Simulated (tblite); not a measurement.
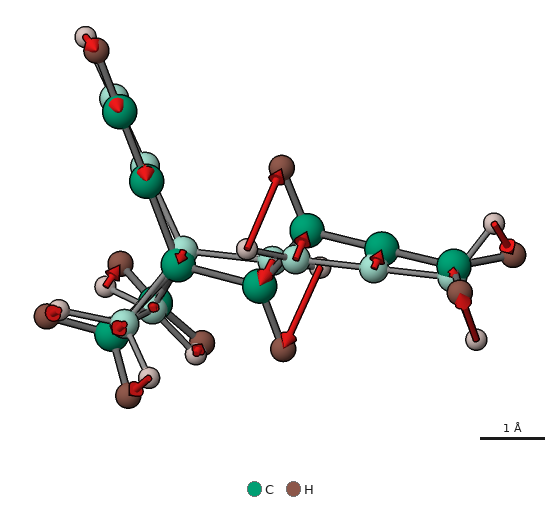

A relaxation of C9H9 (multiplicity 2). The starting structure is drawn faded, the final one solid; red arrows show the displacements, at their true length. The two geometries are superimposed by the best rigid fit.

The picture is a ball-and-stick view, seen at a tilt.

These are results of GFN2-xTB geometry optimisation, gas phase (tblite 0.8.0), not measurements. 

Which element moves most?

Answer. Hydrogen: up to 1.67 Å, against 0.59 Å for carbon.

What happened in the run?

Answer. Over 133 geometry steps the energy falls by 8.20 kcal/mol. The largest moves after the best rigid fit, 1.67 Å, are those of H atoms. Largest moves by element: H 1.67 Å, C 0.59 Å. Some distances before and after: C–C 1.445 → 1.387 Å, C–C 1.298 → 1.338 Å, C–C 1.463 → 1.433 Å, C–H 1.073 → 1.049 Å. Among the angles between lasting bonds that change: C–C–C 119.8° → 123.9°, H–C–H 119.1° → 115.1°, C–C–C 120.7° → 124.7°. Among other motions, torsion angles change about C–C by about 80°.

Cost: the GFN2-xTB geometry optimisation behind this (18 atoms in its input) took 0.76 s (wall time) on one thread of Arm Neoverse V2, with a peak memory of 0.17 GiB. The host was shared with other jobs, which can slow a run.
